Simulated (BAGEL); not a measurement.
**C2H4BFN− (SMILES [BH3-]C(F)C#N): HF/3-21G (density fitting with qzvpp-jkfit)**

Aim: the energy change on altering one bond length of C2H4BFN− at HF/3-21G (density fitting with qzvpp-jkfit), from 2 runs. 

The results are computed with BAGEL 1.2.2.

## (1) The system as given

The species is C2H4BFN− (9 atoms), meant as a singlet with charge -1. SMILES: `[BH3-]C(F)C#N`. Geometry: relaxed at GFN2-xTB.

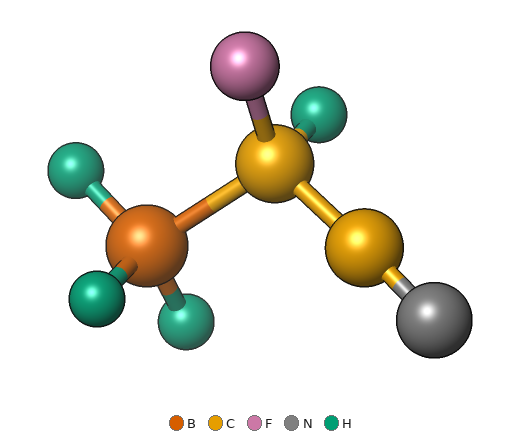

The structure, seen from a chosen angle (boron orange, carbon amber, fluorine pink, nitrogen grey, hydrogen teal).

## (2) The energy at HF/3-21G (density fitting with qzvpp-jkfit)

The input, input.json:

```json
{ "bagel" : [

{
  "title" : "molecule",
  "basis" : "3-21g",
  "df_basis" : "qzvpp-jkfit",
  "angstrom" : "true",
  "geometry" : [
    { "atom" : "B", "xyz" : [   -0.479790,   -0.930760,   -0.336810 ] },
    { "atom" : "C", "xyz" : [    0.457770,    0.225470,    0.455810 ] },
    { "atom" : "F", "xyz" : [    1.850390,   -0.003100,    0.350120 ] },
    { "atom" : "C", "xyz" : [    0.154470,    1.519770,   -0.043480 ] },
    { "atom" : "N", "xyz" : [   -0.136530,    2.548170,   -0.475450 ] },
    { "atom" : "H", "xyz" : [   -1.636410,   -0.637310,   -0.116920 ] },
    { "atom" : "H", "xyz" : [   -0.211420,   -2.003380,    0.152660 ] },
    { "atom" : "H", "xyz" : [   -0.243940,   -0.911650,   -1.519040 ] },
    { "atom" : "H", "xyz" : [    0.245470,    0.192800,    1.533130 ] }
  ]
},
{
  "title" : "hf",
  "charge" : -1
},
{
  "title" : "print",
  "file" : "orbitals.molden",
  "orbitals" : "true"
}

]}
```

Launch:

```sh
$ BAGEL_NUM_THREADS=1 BAGEL input.json > input.out
```

The program printed:

```text
* using 1 threads per process

  ===============================================================
  ===============================================================

  *** Geometry ***

  { "atom" : "B", "xyz" : [     -0.906672,     -1.758881,     -0.636479 ] },
  { "atom" : "C", "xyz" : [      0.865060,      0.426077,      0.861356 ] },
  { "atom" : "F", "xyz" : [      3.496730,     -0.005858,      0.661631 ] },
  { "atom" : "C", "xyz" : [      0.291906,      2.871949,     -0.082165 ] },
  { "atom" : "N", "xyz" : [     -0.258004,      4.815343,     -0.898470 ] },
  { "atom" : "H", "xyz" : [     -3.092367,     -1.204341,     -0.220947 ] },
  { "atom" : "H", "xyz" : [     -0.399526,     -3.785840,      0.288486 ] },
  { "atom" : "H", "xyz" : [     -0.460980,     -1.722769,     -2.870570 ] },
  { "atom" : "H", "xyz" : [      0.463871,      0.364339,      2.897196 ] },

  Number of auxiliary basis functions:      451

  Since a DF basis is specified, we compute 2- and 3-index integrals:
    o Being stored without compression. Storage requirement is 0.010 GB

  Number of basis functions:       53
  Number of electrons      :       37

    * METHOD: MOLECULE                             0.13

  *** RHF ***

  === Nuclear Repulsion ===
   145.6877727513

      * DIIS with orbital gradients will be used.

  === RHF iteration (3-21g) ===
      0       -255.03826201          0.02695390           0.03
      1       -255.12689281          0.02120556           0.03
      2       -255.20628976          0.00303957           0.03
      3       -255.20899283          0.00125768           0.03
      4       -255.20939896          0.00024182           0.03
      5       -255.20942785          0.00008730           0.03
      6       -255.20943203          0.00003510           0.03
      7       -255.20943306          0.00001531           0.03
      8       -255.20943325          0.00000969           0.03
      9       -255.20943331          0.00000546           0.03
     10       -255.20943333          0.00000189           0.03
     11       -255.20943333          0.00000053           0.03
     12       -255.20943333          0.00000019           0.03
     13       -255.20943333          0.00000007           0.03
     14       -255.20943333          0.00000003           0.03
     15       -255.20943333          0.00000002           0.03
     16       -255.20943333          0.00000001           0.03
     17       -255.20943333          0.00000001           0.03
    * SCF iteration converged.

    * Permanent dipole moment:
           (   -0.882935,    -0.944055,    -1.034750) a.u.

    * METHOD: HF                                   0.57

    * METHOD: PRINT                                0.01

  ===============================================================
```

It took 0.97 s on 1 thread of Arm Neoverse V2, shared host.

## (3) The distorted shape at the same level

The input, input.json:

```json
{ "bagel": [

{
  "title": "molecule",
  "basis": "3-21g",
  "df_basis": "qzvpp-jkfit",
  "angstrom": true,
  "geometry": [
    { "atom": "B", "xyz": [   -0.309959,   -0.904625,   -1.198622 ] },
    { "atom": "C", "xyz": [    0.627601,    0.251605,   -0.406002 ] },
    { "atom": "F", "xyz": [    2.020221,    0.023035,   -0.511692 ] },
    { "atom": "C", "xyz": [    0.324301,    1.545905,   -0.905292 ] },
    { "atom": "N", "xyz": [    0.033301,    2.574305,   -1.337262 ] },
    { "atom": "H", "xyz": [   -1.466579,   -0.611175,   -0.978732 ] },
    { "atom": "H", "xyz": [   -0.041589,   -1.977245,   -0.709152 ] },
    { "atom": "H", "xyz": [   -0.074109,   -0.885515,   -2.380852 ] },
    { "atom": "H", "xyz": [    0.245470,    0.192800,    1.533130 ] }
  ]
},
{
  "title": "hf",
  "charge": -1
},
{
  "title": "print",
  "file": "orbitals.molden",
  "orbitals": true
}

]}
```

Launch:

```sh
$ BAGEL_NUM_THREADS=1 BAGEL input.json > input.out
```

The program printed:

```text
* using 1 threads per process

  ===============================================================
  ===============================================================

  *** Geometry ***

  { "atom" : "B", "xyz" : [     -0.585738,     -1.709493,     -2.265067 ] },
  { "atom" : "C", "xyz" : [      1.185994,      0.475465,     -0.767233 ] },
  { "atom" : "F", "xyz" : [      3.817664,      0.043530,     -0.966958 ] },
  { "atom" : "C", "xyz" : [      0.612840,      2.921337,     -1.710754 ] },
  { "atom" : "N", "xyz" : [      0.062930,      4.864731,     -2.527059 ] },
  { "atom" : "H", "xyz" : [     -2.771433,     -1.154953,     -1.849535 ] },
  { "atom" : "H", "xyz" : [     -0.078592,     -3.736452,     -1.340103 ] },
  { "atom" : "H", "xyz" : [     -0.140046,     -1.673381,     -4.499158 ] },
  { "atom" : "H", "xyz" : [      0.463871,      0.364339,      2.897196 ] },

  Number of auxiliary basis functions:      451

  Since a DF basis is specified, we compute 2- and 3-index integrals:
    o Being stored without compression. Storage requirement is 0.010 GB

  Number of basis functions:       53
  Number of electrons      :       37

    * METHOD: MOLECULE                             0.13

  *** RHF ***

  === Nuclear Repulsion ===
   142.8208523041

      * DIIS with orbital gradients will be used.

  === RHF iteration (3-21g) ===
      0       -254.88738924          0.02751961           0.02
      1       -254.98273156          0.02247117           0.02
      2       -255.07232317          0.00340092           0.02
      3       -255.07609659          0.00148164           0.02
      4       -255.07677404          0.00032300           0.02
      5       -255.07682828          0.00013331           0.02
      6       -255.07683756          0.00005653           0.02
      7       -255.07684011          0.00002660           0.02
      8       -255.07684056          0.00001774           0.02
      9       -255.07684077          0.00001056           0.02
     10       -255.07684083          0.00000474           0.02
     11       -255.07684085          0.00000178           0.02
     12       -255.07684085          0.00000087           0.02
     13       -255.07684085          0.00000036           0.02
     14       -255.07684085          0.00000018           0.02
     15       -255.07684085          0.00000012           0.02
     16       -255.07684085          0.00000006           0.02
     17       -255.07684085          0.00000003           0.02
     18       -255.07684085          0.00000002           0.02
     19       -255.07684085          0.00000001           0.02
    * SCF iteration converged.

    * Permanent dipole moment:
           (   -0.989267,    -1.033194,    -0.221221) a.u.

    * METHOD: HF                                   0.57

    * METHOD: PRINT                                0.01

  ===============================================================
```

Wall time 0.97 s (1 thread of Arm Neoverse V2, shared host).

## (4) Summary of results

At HF/3-21G (density fitting with qzvpp-jkfit):

| quantity | value |
| --- | --- |
| first shape: total energy | -255.20943 Eh |
| first shape: HOMO energy | -5.83 eV |
| first shape: LUMO energy | 9.82 eV |
| first shape: HOMO–LUMO gap (to an unbound level, set by the basis) | 15.65 eV |
| distorted shape: total energy | -255.07684 Eh |
| distorted shape: HOMO energy | -4.93 eV |
| distorted shape: LUMO energy | 6.24 eV |
| distorted shape: HOMO–LUMO gap (to an unbound level, set by the basis) | 11.16 eV |
| energy change with the C2–H9 bond stretched from 1.099 to 1.977 Å | 3.608 eV |

What this shows: With the C2–H9 bond stretched from 1.099 to 1.977 Å the energy rises by 3.61 eV (83 kcal/mol). The first shape isn't relaxed at this level, so the change isn't measured from a minimum.
